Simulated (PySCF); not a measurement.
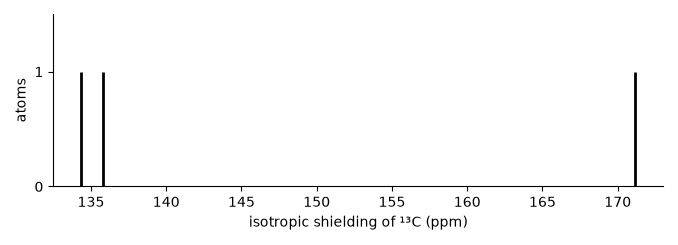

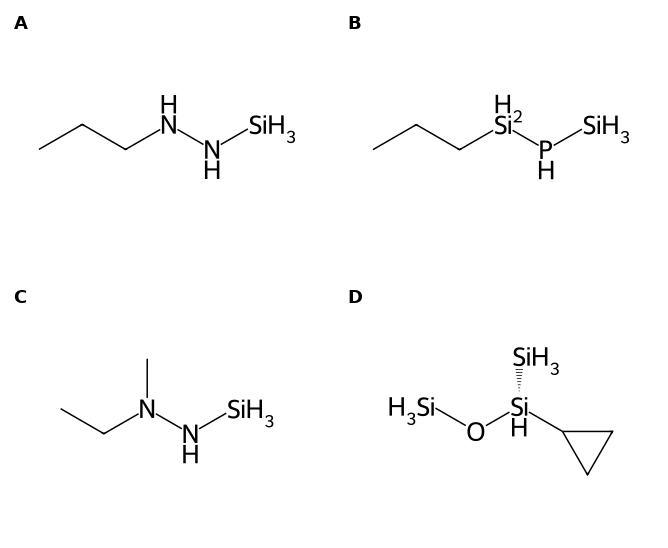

The sticks are computed shieldings of one of the molecules, for one fixed geometry (GFN2-xTB) with near-equal lines merged to their mean. Low shielding means a high chemical shift. Method: GIAO PBE0/pcSseg-1 NMR shielding, non-relativistic, gas phase (PySCF 2.14.0).

### Which molecule gives this pattern?

C, `CCN(C)N[SiH3]`. Its 3 C atoms give lines at 134.3, 135.8, 171.2 ppm.

The geometry is semi-empirical. Around Si such bond lengths and angles can be off by a tenth of an ångström or more and by several degrees, and values that hang on the shape move with them.

Time and hardware: 4 timed runs behind this (PBE0/pcSseg-1 NMR shielding; inputs of 18 to 19 atoms) took 60 to 76 s of wall time each, on one thread (processor not recorded).
